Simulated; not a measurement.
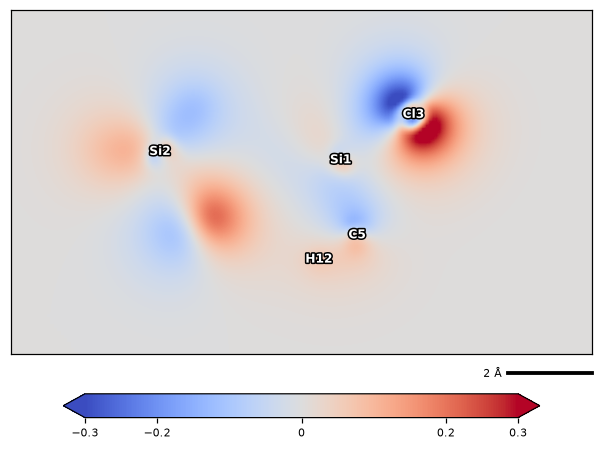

The picture shows: CH₄Cl₂Si···ClH₃Si. The HOMO−1 on the plane of atoms Si1, C5 and H12 (values in Å⁻³ᐟ²; the overall sign is arbitrary).

The product side of a reaction path; geometry: PBE0-D4/def2-TZVP.

The calculation used an electronic-structure code, RKS PBE0-D4/def2-TZVPP.

```
atom    x (Å)    y (Å)    z (Å)
  Si  -1.3649   0.2781  -0.7438
  Si   1.6587  -1.6921   1.6553
  Cl  -3.2717   0.1537  -1.4888
  Cl  -1.4788   0.3078   1.3074
   C  -0.5589   1.8241  -1.3485
   H  -0.6660  -0.9647  -1.1262
  Cl   2.2774  -0.2864   0.2806
   H   2.8028  -2.5982   1.9082
   H   1.2632  -0.9942   2.8972
   H   0.5224  -2.4413   1.0757
   H  -0.4925   1.8097  -2.4389
   H   0.4476   1.9059  -0.9331
   H  -1.1394   2.6977  -1.0450
```

Q: What is the character of this orbital?

A: By Hirshfeld shares it lies mainly on Cl3 (about 30 %), Cl4 (about 30 %) and Cl7 (about 25 %); largely a combination of lone pairs on Cl3, Cl4 and Cl7. Its energy is −9.10 eV.

The PBE0-D4/def2-TZVPP run behind this (13 atoms in its input) needed 3.2 s (wall time) on one NVIDIA H100 GPU, with 4 threads of AMD EPYC 7R13. The host and GPU were shared with other jobs. The program was a development build.
